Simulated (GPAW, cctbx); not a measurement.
# Spherical atoms fitted to a bonded crystal: MnF₂

MnF₂, tetragonal, space group P4₂/mnm (No. 136), a = 4.929 Å and c = 3.345 Å. X-ray intensities were simulated from a PBE density from GPAW (a 550 eV cutoff and 4 × 4 × 6 k-points), with known thermal motion and noise (60,000 counts for the strongest reflection, and 0.5 % on top), and then refined in cctbx with spherical atoms, as is usual. The goodness of fit tells how far the misfit exceeds the noise, for three ranges of the data; d is the spacing of the reflecting planes.

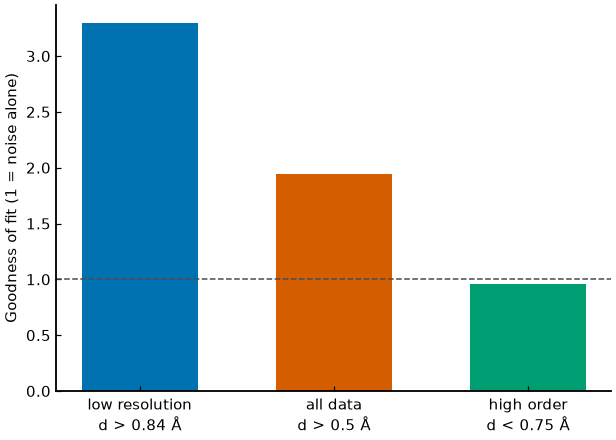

With the low-resolution data alone the goodness of fit is 3.3, with the high-order data 1.0. The shared and shifted outer electrons show at low angles; at high angles the cores do nearly all of the scattering, and they stay spherical. In all three fits the displacement parameters stay within 5 % or three standard uncertainties of the true ones.

| data | unique reflections | goodness of fit | R1 (%) |
| --- | --- | --- | --- |
| low resolution | 49 | 3.30 | 0.48 |
| all data | 207 | 1.94 | 0.52 |
| high order | 138 | 0.96 | 0.45 |

Run times and hardware (MnF2), on shared hosts:

| program | run | level | atoms | k-mesh | cutoff | hardware | runs | wall time |
| --- | --- | --- | --- | --- | --- | --- | --- | --- |
| GPAW | SCF and density | PBE, spin-polarised | 6 | 6×4×4 | 550 eV | 4 MPI ranks of Intel Xeon Platinum 8488C (Sapphire Rapids) | 1 | 23 s |
| cctbx | simulated reflections | – | – | – | – | 1 thread of Intel Xeon Platinum 8488C (Sapphire Rapids) | 1 | 0.21 s |
| cctbx | refinement | – | – | – | – | 1 thread of Intel Xeon Platinum 8488C (Sapphire Rapids) | 3 | 0.28 to 0.3 s each |

Each time is that of one step. Some steps read the files of earlier runs, which need not all be listed here.
